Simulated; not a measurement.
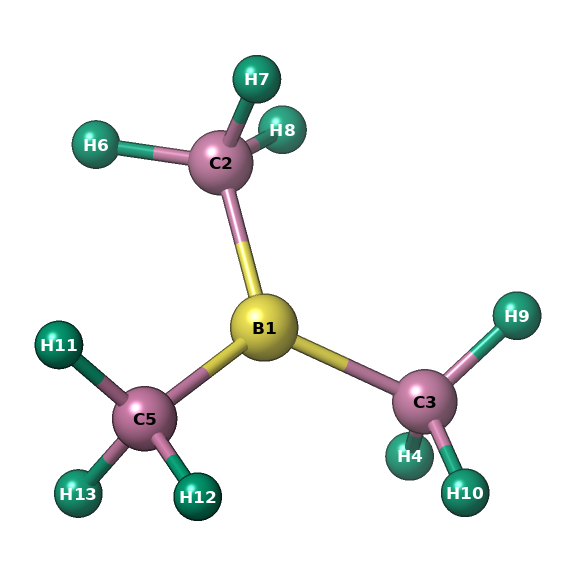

Atoms carry their numbers in the input. The computed structure is the end point of a PBE0-D4/def2-TZVP optimisation.

List the bonds and their lengths.

| bond | length (Å) |
| --- | --- |
| B1–C2 | 1.568 |
| B1–C3 | 1.569 |
| B1–C5 | 1.568 |
| C2–H6 | 1.093 |
| C2–H7 | 1.101 |
| C2–H8 | 1.093 |
| C3–H4 | 1.101 |
| C3–H9 | 1.094 |
| C3–H10 | 1.092 |
| C5–H11 | 1.093 |
| C5–H12 | 1.093 |
| C5–H13 | 1.101 |

Time and hardware: a run of the PBE0-D4/def2-TZVP calculation behind this (13 atoms in its input) took 39 s of wall time on 4 threads of Arm Neoverse V1. The host was shared with other jobs. The program was a development build.
